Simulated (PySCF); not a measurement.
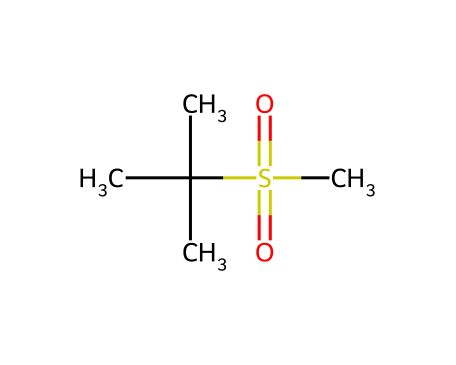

Simulated data, not a measurement (program: PySCF).

Skeletal drawing of a molecule.

**Write the SMILES.**

CC(C)(C)S(C)(=O)=O

**What is the molecular formula?**

C5H12O2S.

**An optimisation with PBE0-D3(BJ)/def2-SVP gave a structure of which point group?**

Cs.

Run time: the PBE0-D3(BJ)/def2-SVP geometry optimisation behind this (20 atoms in its input) took 1.7 min of wall time on one thread (processor not recorded).
